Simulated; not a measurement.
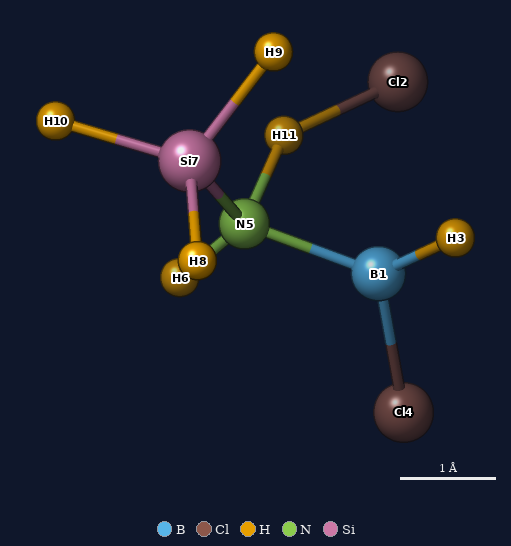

Figure 1. The input geometry (ball-and-stick view, seen at a tilt; atoms are numbered from 1 in the order of the input). Bond lengths as drawn: B–Cl 1.77 Å, B–H 1.19 Å, B–N 1.52 Å, Cl–H 1.58 Å, H–N 1.03 to 1.31 Å, H–Si 1.49 to 1.50 Å and N–Si 1.81 Å.

**BSiNH6Cl2: molecular dynamics (part 1 of 3)**

System: BSiNH6Cl2.
Method: RKS revPBE-D4/6-31G*.

It belongs to a series of runs on one base structure; here: dynamics from the highest image of the converged band. Figures and captions count atoms from 1; the log counts them from 0 in places.

Output
```
Engine: dft, aarch64-unknown-linux-gnu
Functional definition: revPBE
  parameter kappa = 1.245
  parameter beta = 0.06672455060314922
  exchange = pbe_x(kappa = kappa, mu = beta*pi^2/3)
  correlation = pbe_c(beta = beta)
1253 factors; their error is unknown
mean field evaluation 1: about -35175.4150 eV, gradient 4.9e1 eV
mean field evaluation 2: about -35164.4054 eV, gradient 8.4e1 eV
mean field evaluation 4: about -35180.3282 eV, gradient 5.2e0 eV
mean field evaluation 8: about -35180.3374 eV, gradient 2.2e-1 eV
mean field evaluation 16: about -35180.3375 eV, gradient 1.7e-5 eV
mean field -35180.33752137 eV, -1292.8535578212 hartree, gradient 1.7e-5 eV, S^2 0.000000; 0 other end points of the search recorded, 0 dependent functions left out
the calculation of the forces begins
reference -35180.33756782 eV, -1292.8535595281 hartree; 33, 33 occupied and 66, 66 virtual orbitals, 1253 factors
md step     0: t =     0.00 fs  T =   100.0 K  F+E_penalty+E_count = -35181.18258421 eV  E_kin = 0.116334 eV  conserved = -35181.06625021 eV  (28 SCF iters)
these checks for a lower state are left out or cut short: starts, cluster_reference, orbital_swaps, neighbouring_geometries, increment
1253 factors; their error is unknown
mean field -35180.33580691 eV, -1292.8534948160 hartree, gradient 1.1e-5 eV, S^2 0.000000; 0 other end points of the search recorded, 0 dependent functions left out
the calculation of the forces begins
reference -35180.33585333 eV, -1292.8534965216 hartree; 33, 33 occupied and 66, 66 virtual orbitals, 1253 factors
md step     1: t =     0.50 fs  T =    98.2 K  F+E_penalty+E_count = -35181.18049613 eV  E_kin = 0.114290 eV  conserved = -35181.06620565 eV  (31 SCF iters, 3 dispersion substeps)
[... from here on the SCF iterations and repeated set-up lines of each step are left out, up to the last step ...]
md step     2: t =     1.00 fs  T =    93.5 K  F+E_penalty+E_count = -35181.17487072 eV  E_kin = 0.108765 eV  conserved = -35181.06610553 eV  (31 SCF iters, 3 dispersion substeps)
md step     3: t =     1.50 fs  T =    87.1 K  F+E_penalty+E_count = -35181.16725372 eV  E_kin = 0.101270 eV  conserved = -35181.06598389 eV  (32 SCF iters, 3 dispersion substeps)
md step     4: t =     2.00 fs  T =    80.5 K  F+E_penalty+E_count = -35181.15954363 eV  E_kin = 0.093667 eV  conserved = -35181.06587624 eV  (32 SCF iters, 3 dispersion substeps)
md step     5: t =     2.50 fs  T =    75.3 K  F+E_penalty+E_count = -35181.15343042 eV  E_kin = 0.087620 eV  conserved = -35181.06581026 eV  (23 SCF iters, 3 dispersion substeps)
md step     6: t =     3.00 fs  T =    72.3 K  F+E_penalty+E_count = -35181.14995166 eV  E_kin = 0.084151 eV  conserved = -35181.06580075 eV  (24 SCF iters, 3 dispersion substeps)
md step     7: t =     3.50 fs  T =    71.7 K  F+E_penalty+E_count = -35181.14925690 eV  E_kin = 0.083410 eV  conserved = -35181.06584663 eV  (32 SCF iters, 3 dispersion substeps)
md step     8: t =     4.00 fs  T =    72.8 K  F+E_penalty+E_count = -35181.15062810 eV  E_kin = 0.084697 eV  conserved = -35181.06593073 eV  (32 SCF iters, 3 dispersion substeps)
md step     9: t =     4.50 fs  T =    74.6 K  F+E_penalty+E_count = -35181.15275765 eV  E_kin = 0.086735 eV  conserved = -35181.06602271 eV  (32 SCF iters, 3 dispersion substeps)
md step    10: t =     5.00 fs  T =    75.8 K  F+E_penalty+E_count = -35181.15422842 eV  E_kin = 0.088141 eV  conserved = -35181.06608745 eV  (32 SCF iters, 3 dispersion substeps)
md step    11: t =     5.50 fs  T =    75.6 K  F+E_penalty+E_count = -35181.15406154 eV  E_kin = 0.087964 eV  conserved = -35181.06609766 eV  (32 SCF iters, 3 dispersion substeps)
md step    12: t =     6.00 fs  T =    74.0 K  F+E_penalty+E_count = -35181.15212978 eV  E_kin = 0.086082 eV  conserved = -35181.06604794 eV  (31 SCF iters, 3 dispersion substeps)
md step    13: t =     6.50 fs  T =    71.6 K  F+E_penalty+E_count = -35181.14922617 eV  E_kin = 0.083264 eV  conserved = -35181.06596176 eV  (32 SCF iters, 3 dispersion substeps)
md step    14: t =     7.00 fs  T =    69.5 K  F+E_penalty+E_count = -35181.14669383 eV  E_kin = 0.080811 eV  conserved = -35181.06588278 eV  (32 SCF iters, 3 dispersion substeps)
md step    15: t =     7.50 fs  T =    68.7 K  F+E_penalty+E_count = -35181.14575738 eV  E_kin = 0.079906 eV  conserved = -35181.06585094 eV  (32 SCF iters, 3 dispersion substeps)
md step    16: t =     8.00 fs  T =    69.7 K  F+E_penalty+E_count = -35181.14691511 eV  E_kin = 0.081037 eV  conserved = -35181.06587856 eV  (32 SCF iters, 3 dispersion substeps)
md step    17: t =     8.50 fs  T =    72.0 K  F+E_penalty+E_count = -35181.14975306 eV  E_kin = 0.083810 eV  conserved = -35181.06594295 eV  (32 SCF iters, 3 dispersion substeps)
md step    18: t =     9.00 fs  T =    75.0 K  F+E_penalty+E_count = -35181.15328434 eV  E_kin = 0.087282 eV  conserved = -35181.06600274 eV  (29 SCF iters, 3 dispersion substeps)
md step    19: t =     9.50 fs  T =    77.8 K  F+E_penalty+E_count = -35181.15657659 eV  E_kin = 0.090553 eV  conserved = -35181.06602348 eV  (31 SCF iters, 3 dispersion substeps)
md step    20: t =    10.00 fs  T =    80.2 K  F+E_penalty+E_count = -35181.15928542 eV  E_kin = 0.093291 eV  conserved = -35181.06599476 eV  (31 SCF iters, 3 dispersion substeps)
md step    21: t =    10.50 fs  T =    82.4 K  F+E_penalty+E_count = -35181.16183178 eV  E_kin = 0.095901 eV  conserved = -35181.06593081 eV  (32 SCF iters, 3 dispersion substeps)
md step    22: t =    11.00 fs  T =    85.4 K  F+E_penalty+E_count = -35181.16520231 eV  E_kin = 0.099343 eV  conserved = -35181.06585891 eV  (32 SCF iters, 3 dispersion substeps)
md step    23: t =    11.50 fs  T =    90.0 K  F+E_penalty+E_count = -35181.17052986 eV  E_kin = 0.104723 eV  conserved = -35181.06580718 eV  (31 SCF iters, 3 dispersion substeps)
md step    24: t =    12.00 fs  T =    97.0 K  F+E_penalty+E_count = -35181.17864865 eV  E_kin = 0.112852 eV  conserved = -35181.06579674 eV  (30 SCF iters, 3 dispersion substeps)
md step    25: t =    12.50 fs  T =   106.5 K  F+E_penalty+E_count = -35181.18976484 eV  E_kin = 0.123929 eV  conserved = -35181.06583571 eV  (30 SCF iters, 3 dispersion substeps)
md step    26: t =    13.00 fs  T =   118.1 K  F+E_penalty+E_count = -35181.20331857 eV  E_kin = 0.137398 eV  conserved = -35181.06592037 eV  (31 SCF iters, 3 dispersion substeps)
md step    27: t =    13.50 fs  T =   130.7 K  F+E_penalty+E_count = -35181.21804634 eV  E_kin = 0.152011 eV  conserved = -35181.06603535 eV  (31 SCF iters, 3 dispersion substeps)
md step    28: t =    14.00 fs  T =   142.8 K  F+E_penalty+E_count = -35181.23223214 eV  E_kin = 0.166076 eV  conserved = -35181.06615565 eV  (31 SCF iters, 3 dispersion substeps)
md step    29: t =    14.50 fs  T =   152.9 K  F+E_penalty+E_count = -35181.24411039 eV  E_kin = 0.177860 eV  conserved = -35181.06625088 eV  (31 SCF iters, 3 dispersion substeps)
md step    30: t =    15.00 fs  T =   159.9 K  F+E_penalty+E_count = -35181.25234790 eV  E_kin = 0.186055 eV  conserved = -35181.06629275 eV  (31 SCF iters, 3 dispersion substeps)
md step    31: t =    15.50 fs  T =   163.5 K  F+E_penalty+E_count = -35181.25647808 eV  E_kin = 0.190212 eV  conserved = -35181.06626635 eV  (30 SCF iters, 3 dispersion substeps)
md step    32: t =    16.00 fs  T =   164.1 K  F+E_penalty+E_count = -35181.25711448 eV  E_kin = 0.190934 eV  conserved = -35181.06618012 eV  (30 SCF iters, 3 dispersion substeps)
md step    33: t =    16.50 fs  T =   163.1 K  F+E_penalty+E_count = -35181.25579761 eV  E_kin = 0.189733 eV  conserved = -35181.06606480 eV  (31 SCF iters, 3 dispersion substeps)
md step    34: t =    17.00 fs  T =   162.1 K  F+E_penalty+E_count = -35181.25448677 eV  E_kin = 0.188524 eV  conserved = -35181.06596273 eV  (31 SCF iters, 3 dispersion substeps)
md step    35: t =    17.50 fs  T =   162.5 K  F+E_penalty+E_count = -35181.25490231 eV  E_kin = 0.188998 eV  conserved = -35181.06590465 eV  (30 SCF iters, 3 dispersion substeps)
md step    36: t =    18.00 fs  T =   165.2 K  F+E_penalty+E_count = -35181.25804559 eV  E_kin = 0.192149 eV  conserved = -35181.06589659 eV  (30 SCF iters, 3 dispersion substeps)
md step    37: t =    18.50 fs  T =   170.3 K  F+E_penalty+E_count = -35181.26409420 eV  E_kin = 0.198169 eV  conserved = -35181.06592503 eV  (29 SCF iters, 3 dispersion substeps)
md step    38: t =    19.00 fs  T =   177.6 K  F+E_penalty+E_count = -35181.27261085 eV  E_kin = 0.206640 eV  conserved = -35181.06597113 eV  (30 SCF iters, 3 dispersion substeps)
md step    39: t =    19.50 fs  T =   186.4 K  F+E_penalty+E_count = -35181.28284846 eV  E_kin = 0.216826 eV  conserved = -35181.06602245 eV  (30 SCF iters, 3 dispersion substeps)
md step    40: t =    20.00 fs  T =   195.9 K  F+E_penalty+E_count = -35181.29397492 eV  E_kin = 0.227903 eV  conserved = -35181.06607182 eV  (31 SCF iters, 3 dispersion substeps)
md step    41: t =    20.50 fs  T =   205.5 K  F+E_penalty+E_count = -35181.30519564 eV  E_kin = 0.239080 eV  conserved = -35181.06611571 eV  (31 SCF iters, 3 dispersion substeps)
md step    42: t =    21.00 fs  T =   214.6 K  F+E_penalty+E_count = -35181.31581426 eV  E_kin = 0.249663 eV  conserved = -35181.06615151 eV  (32 SCF iters, 3 dispersion substeps)
md step    43: t =    21.50 fs  T =   222.7 K  F+E_penalty+E_count = -35181.32526437 eV  E_kin = 0.259086 eV  conserved = -35181.06617853 eV  (32 SCF iters, 3 dispersion substeps)
md step    44: t =    22.00 fs  T =   229.4 K  F+E_penalty+E_count = -35181.33310495 eV  E_kin = 0.266905 eV  conserved = -35181.06620003 eV  (31 SCF iters, 3 dispersion substeps)
md step    45: t =    22.50 fs  T =   234.5 K  F+E_penalty+E_count = -35181.33897369 eV  E_kin = 0.272755 eV  conserved = -35181.06621914 eV  (31 SCF iters, 3 dispersion substeps)
md step    46: t =    23.00 fs  T =   237.5 K  F+E_penalty+E_count = -35181.34254210 eV  E_kin = 0.276307 eV  conserved = -35181.06623515 eV  (31 SCF iters, 3 dispersion substeps)
md step    47: t =    23.50 fs  T =   238.4 K  F+E_penalty+E_count = -35181.34353770 eV  E_kin = 0.277297 eV  conserved = -35181.06624070 eV  (31 SCF iters, 3 dispersion substeps)
md step    48: t =    24.00 fs  T =   237.0 K  F+E_penalty+E_count = -35181.34188417 eV  E_kin = 0.275665 eV  conserved = -35181.06621965 eV  (31 SCF iters, 3 dispersion substeps)
md step    49: t =    24.50 fs  T =   233.6 K  F+E_penalty+E_count = -35181.33795509 eV  E_kin = 0.271801 eV  conserved = -35181.06615400 eV  (32 SCF iters, 3 dispersion substeps)
md step    50: t =    25.00 fs  T =   229.3 K  F+E_penalty+E_count = -35181.33283388 eV  E_kin = 0.266796 eV  conserved = -35181.06603806 eV  (32 SCF iters, 3 dispersion substeps)
md step    51: t =    25.50 fs  T =   225.6 K  F+E_penalty+E_count = -35181.32838378 eV  E_kin = 0.262494 eV  conserved = -35181.06588963 eV  (32 SCF iters, 3 dispersion substeps)
md step    52: t =    26.00 fs  T =   224.5 K  F+E_penalty+E_count = -35181.32694491 eV  E_kin = 0.261190 eV  conserved = -35181.06575466 eV  (31 SCF iters, 3 dispersion substeps)
md step    53: t =    26.50 fs  T =   227.7 K  F+E_penalty+E_count = -35181.33061507 eV  E_kin = 0.264923 eV  conserved = -35181.06569223 eV  (31 SCF iters, 3 dispersion substeps)
md step    54: t =    27.00 fs  T =   236.0 K  F+E_penalty+E_count = -35181.34034757 eV  E_kin = 0.274602 eV  conserved = -35181.06574599 eV  (30 SCF iters, 3 dispersion substeps)
md step    55: t =    27.50 fs  T =   248.8 K  F+E_penalty+E_count = -35181.35530387 eV  E_kin = 0.289387 eV  conserved = -35181.06591674 eV  (30 SCF iters, 3 dispersion substeps)
md step    56: t =    28.00 fs  T =   263.6 K  F+E_penalty+E_count = -35181.37285614 eV  E_kin = 0.306697 eV  conserved = -35181.06615903 eV  (28 SCF iters, 3 dispersion substeps)
md step    57: t =    28.50 fs  T =   277.6 K  F+E_penalty+E_count = -35181.38930449 eV  E_kin = 0.322907 eV  conserved = -35181.06639727 eV  (29 SCF iters, 3 dispersion substeps)
md step    58: t =    29.00 fs  T =   287.5 K  F+E_penalty+E_count = -35181.40103950 eV  E_kin = 0.334483 eV  conserved = -35181.06655672 eV  (30 SCF iters, 3 dispersion substeps)
md step    59: t =    29.50 fs  T =   291.5 K  F+E_penalty+E_count = -35181.40571239 eV  E_kin = 0.339128 eV  conserved = -35181.06658415 eV  (30 SCF iters, 3 dispersion substeps)
md step    60: t =    30.00 fs  T =   289.3 K  F+E_penalty+E_count = -35181.40305643 eV  E_kin = 0.336594 eV  conserved = -35181.06646213 eV  (30 SCF iters, 3 dispersion substeps)
md step    61: t =    30.50 fs  T =   282.7 K  F+E_penalty+E_count = -35181.39511973 eV  E_kin = 0.328899 eV  conserved = -35181.06622117 eV  (31 SCF iters, 3 dispersion substeps)
md step    62: t =    31.00 fs  T =   274.9 K  F+E_penalty+E_count = -35181.38575878 eV  E_kin = 0.319820 eV  conserved = -35181.06593852 eV  (31 SCF iters, 3 dispersion substeps)
md step    63: t =    31.50 fs  T =   269.7 K  F+E_penalty+E_count = -35181.37941812 eV  E_kin = 0.313700 eV  conserved = -35181.06571794 eV  (31 SCF iters, 3 dispersion substeps)
md step    64: t =    32.00 fs  T =   269.8 K  F+E_penalty+E_count = -35181.37952567 eV  E_kin = 0.313877 eV  conserved = -35181.06564858 eV  (31 SCF iters, 3 dispersion substeps)
md step    65: t =    32.50 fs  T =   276.3 K  F+E_penalty+E_count = -35181.38714965 eV  E_kin = 0.321392 eV  conserved = -35181.06575777 eV  (31 SCF iters, 3 dispersion substeps)
md step    66: t =    33.00 fs  T =   287.6 K  F+E_penalty+E_count = -35181.40059498 eV  E_kin = 0.334600 eV  conserved = -35181.06599492 eV  (31 SCF iters, 3 dispersion substeps)
md step    67: t =    33.50 fs  T =   300.8 K  F+E_penalty+E_count = -35181.41617736 eV  E_kin = 0.349920 eV  conserved = -35181.06625750 eV  (31 SCF iters, 3 dispersion substeps)
md step    68: t =    34.00 fs  T =   312.3 K  F+E_penalty+E_count = -35181.42979012 eV  E_kin = 0.363349 eV  conserved = -35181.06644108 eV  (31 SCF iters, 3 dispersion substeps)
md step    69: t =    34.50 fs  T =   319.8 K  F+E_penalty+E_count = -35181.43850864 eV  E_kin = 0.372024 eV  conserved = -35181.06648500 eV  (31 SCF iters, 3 dispersion substeps)
md step    70: t =    35.00 fs  T =   322.5 K  F+E_penalty+E_count = -35181.44154904 eV  E_kin = 0.375159 eV  conserved = -35181.06638983 eV  (31 SCF iters, 3 dispersion substeps)
md step    71: t =    35.50 fs  T =   321.5 K  F+E_penalty+E_count = -35181.44027804 eV  E_kin = 0.374067 eV  conserved = -35181.06621132 eV  (31 SCF iters, 3 dispersion substeps)
md step    72: t =    36.00 fs  T =   319.2 K  F+E_penalty+E_count = -35181.43737527 eV  E_kin = 0.371344 eV  conserved = -35181.06603086 eV  (29 SCF iters, 3 dispersion substeps)
md step    73: t =    36.50 fs  T =   317.8 K  F+E_penalty+E_count = -35181.43558790 eV  E_kin = 0.369670 eV  conserved = -35181.06591797 eV  (31 SCF iters, 3 dispersion substeps)
md step    74: t =    37.00 fs  T =   318.7 K  F+E_penalty+E_count = -35181.43666198 eV  E_kin = 0.370763 eV  conserved = -35181.06589853 eV  (31 SCF iters, 3 dispersion substeps)
md step    75: t =    37.50 fs  T =   322.3 K  F+E_penalty+E_count = -35181.44091974 eV  E_kin = 0.374968 eV  conserved = -35181.06595216 eV  (28 SCF iters, 3 dispersion substeps)
md step    76: t =    38.00 fs  T =   328.0 K  F+E_penalty+E_count = -35181.44755204 eV  E_kin = 0.381520 eV  conserved = -35181.06603241 eV  (31 SCF iters, 3 dispersion substeps)
md step    77: t =    38.50 fs  T =   334.6 K  F+E_penalty+E_count = -35181.45530454 eV  E_kin = 0.389204 eV  conserved = -35181.06610034 eV  (31 SCF iters, 3 dispersion substeps)
md step    78: t =    39.00 fs  T =   341.2 K  F+E_penalty+E_count = -35181.46308001 eV  E_kin = 0.396937 eV  conserved = -35181.06614283 eV  (32 SCF iters, 3 dispersion substeps)
md step    79: t =    39.50 fs  T =   347.3 K  F+E_penalty+E_count = -35181.47016950 eV  E_kin = 0.403999 eV  conserved = -35181.06617034 eV  (31 SCF iters, 3 dispersion substeps)
md step    80: t =    40.00 fs  T =   352.4 K  F+E_penalty+E_count = -35181.47612860 eV  E_kin = 0.409929 eV  conserved = -35181.06619977 eV  (31 SCF iters, 3 dispersion substeps)
md step    81: t =    40.50 fs  T =   356.1 K  F+E_penalty+E_count = -35181.48053582 eV  E_kin = 0.414297 eV  conserved = -35181.06623891 eV  (31 SCF iters, 3 dispersion substeps)
md step    82: t =    41.00 fs  T =   358.1 K  F+E_penalty+E_count = -35181.48289024 eV  E_kin = 0.416615 eV  conserved = -35181.06627506 eV  (31 SCF iters, 3 dispersion substeps)
md step    83: t =    41.50 fs  T =   358.0 K  F+E_penalty+E_count = -35181.48279673 eV  E_kin = 0.416517 eV  conserved = -35181.06627991 eV  (31 SCF iters, 3 dispersion substeps)
md step    84: t =    42.00 fs  T =   356.0 K  F+E_penalty+E_count = -35181.48036976 eV  E_kin = 0.414142 eV  conserved = -35181.06622794 eV  (30 SCF iters, 3 dispersion substeps)
md step    85: t =    42.50 fs  T =   352.8 K  F+E_penalty+E_count = -35181.47658467 eV  E_kin = 0.410466 eV  conserved = -35181.06611901 eV  (31 SCF iters, 3 dispersion substeps)
md step    86: t =    43.00 fs  T =   350.1 K  F+E_penalty+E_count = -35181.47323862 eV  E_kin = 0.407247 eV  conserved = -35181.06599173 eV  (31 SCF iters, 3 dispersion substeps)
md step    87: t =    43.50 fs  T =   349.4 K  F+E_penalty+E_count = -35181.47235640 eV  E_kin = 0.406450 eV  conserved = -35181.06590645 eV  (31 SCF iters, 3 dispersion substeps)
md step    88: t =    44.00 fs  T =   351.9 K  F+E_penalty+E_count = -35181.47528617 eV  E_kin = 0.409378 eV  conserved = -35181.06590816 eV  (31 SCF iters, 3 dispersion substeps)
md step    89: t =    44.50 fs  T =   357.6 K  F+E_penalty+E_count = -35181.48203436 eV  E_kin = 0.416039 eV  conserved = -35181.06599504 eV  (31 SCF iters, 3 dispersion substeps)
md step    90: t =    45.00 fs  T =   365.5 K  F+E_penalty+E_count = -35181.49128034 eV  E_kin = 0.425156 eV  conserved = -35181.06612425 eV  (31 SCF iters, 3 dispersion substeps)
md step    91: t =    45.50 fs  T =   373.7 K  F+E_penalty+E_count = -35181.50099599 eV  E_kin = 0.434751 eV  conserved = -35181.06624514 eV  (31 SCF iters, 3 dispersion substeps)
md step    92: t =    46.00 fs  T =   380.7 K  F+E_penalty+E_count = -35181.50919526 eV  E_kin = 0.442866 eV  conserved = -35181.06632915 eV  (31 SCF iters, 3 dispersion substeps)
```

The revPBE-D4/6-31G* dynamics run behind this (11 atoms in its input) took 7.2 min on 2 threads of Arm Neoverse V1, with a peak memory of 0.14 GiB. The command was `dft run input.yaml --threads 2 --pin off --max-ram 3072MiB --backend cpu --events-out ev --progress --plain --runs-dir out`. The host was shared, and the program was a development build.
